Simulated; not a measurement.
H$_{12}$O$_{4}$Si$_{4}$

The calculation's input:

```
crystal:
  periodic: [false, false, false]
  atoms:
    - {symbol: Si, position_ang: [-0.902326, 0.234547, 0.431382]}
    - {symbol: O, position_ang: [0.003540, 0.395742, -1.230418]}
    - {symbol: Si, position_ang: [1.083657, -0.652076, -1.922101]}
    - {symbol: O, position_ang: [-0.147286, 1.559594, 1.025167]}
    - {symbol: Si, position_ang: [1.058969, 2.556475, 0.524507]}
    - {symbol: O, position_ang: [-0.205205, -1.243469, 0.624379]}
    - {symbol: Si, position_ang: [-0.303363, -2.514696, 1.658848]}
    - {symbol: H, position_ang: [-1.993411, 0.124349, 1.442067]}
    - {symbol: H, position_ang: [-1.203526, 0.656646, -1.523366]}
    - {symbol: O, position_ang: [-2.143601, 0.545822, -0.887849]}
    - {symbol: H, position_ang: [0.454857, -1.965505, -2.213891]}
    - {symbol: H, position_ang: [1.518734, -0.035488, -3.202361]}
    - {symbol: H, position_ang: [2.257357, -0.833858, -1.036766]}
    - {symbol: H, position_ang: [2.280872, 1.800169, 0.148699]}
    - {symbol: H, position_ang: [0.616232, 3.376847, -0.633579]}
    - {symbol: H, position_ang: [1.376800, 3.458045, 1.659522]}
    - {symbol: H, position_ang: [-0.524789, -3.749693, 0.865338]}
    - {symbol: H, position_ang: [-1.421622, -2.335066, 2.620223]}
    - {symbol: H, position_ang: [0.975998, -2.629799, 2.402545]}
    - {symbol: H, position_ang: [-2.781986, 1.251515, -0.752445]}
basis:
  gaussian: {orbitals: def2-TZVPP}
hamiltonian: {xc: pbe0, dispersion: d4}
output: {orbitals: {seedname: orbitals}}
```

Launched as:

```sh
dft run in.yaml --threads 4 --pin off --events-out ev --progress --plain --max-ram 63488MiB --backend cuda --devices 0, --max-vram 37GiB
```

A transition-state structure; geometry: PBE0-D4/def2-TZVP.

These are results of an electronic-structure code, RKS PBE0-D4/def2-TZVPP, not measurements.

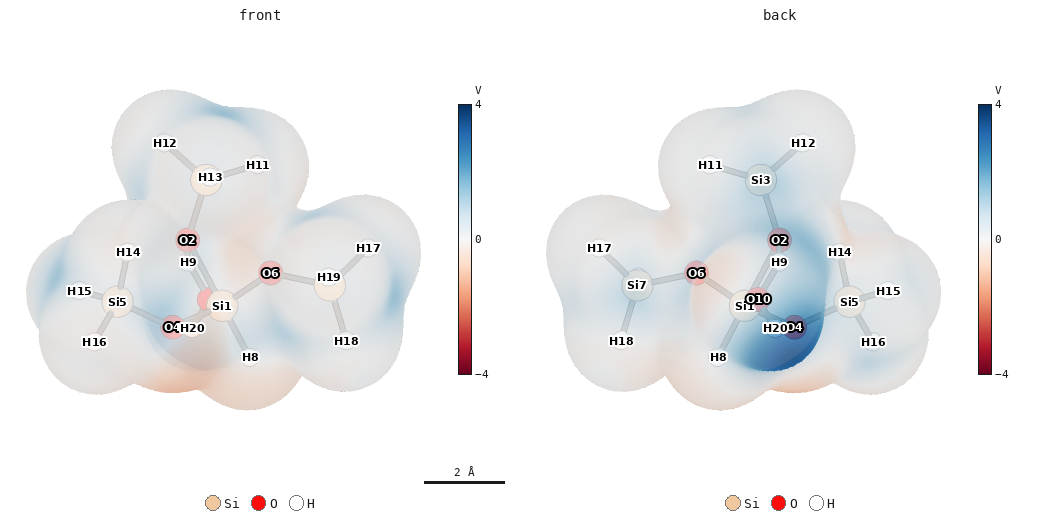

Figure 1. The molecular electrostatic potential painted on the density surface at 0.002 e/bohr³, seen from the front and from behind; red is negative and blue positive.

Which sites attract a positive test charge, and which a negative one?

Answer. A positive charge is drawn to the negative regions and a negative charge to the positive ones. The most negative region (about −1.0 V, or −23 kcal/mol for a unit charge) lies over O4, the most positive (about +3.3 V, or +76 kcal/mol for a unit charge) over H20. O4 is a likely acceptor of a hydrogen bond.

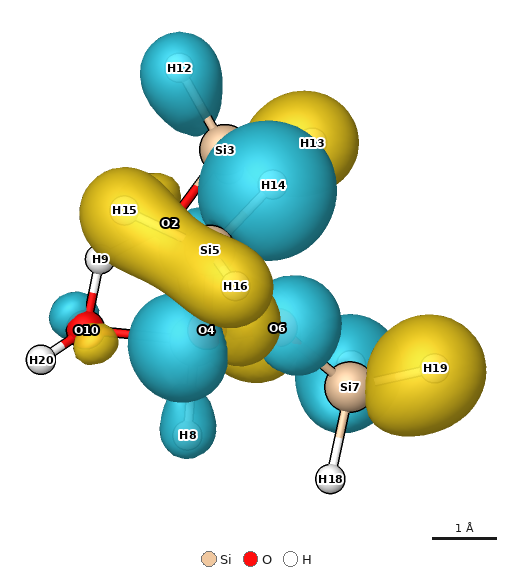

Figure 2. The HOMO−1 at ±0.08 Å⁻³ᐟ² (yellow and cyan are the two phases), seen at an oblique angle.

Where does this orbital lie, and at what energy?

Answer. By Hirshfeld shares it lies mainly on O4 (about 20 %), Si5 (about 15 %), O6 (about 10 %), H14 (about 10 %) and Si7 (about 5 %). Its energy is −8.75 eV.

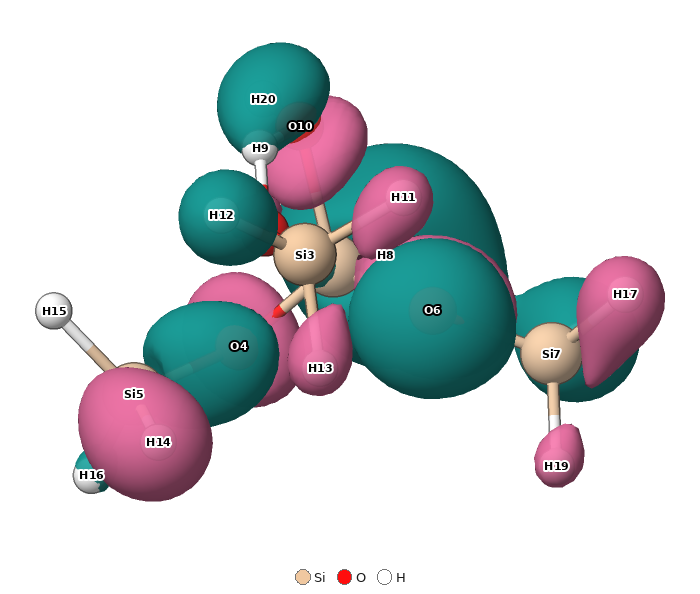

Figure 3. The HOMO at ±0.06 Å⁻³ᐟ² (teal and pink are the two phases), seen from one side.

Where does this orbital lie, and at what energy?

Answer. It lies mainly on H8 (about 30 %), O6 (about 20 %), Si1 (about 20 %) and O4 (about 10 %). Its energy is −8.43 eV.

Cost: the PBE0-D4/def2-TZVPP run behind this (20 atoms in its input) took 4.1 s on one NVIDIA H100 GPU, with 4 threads of AMD EPYC 7R13. The host and GPU were shared with other jobs. The program was a development build.
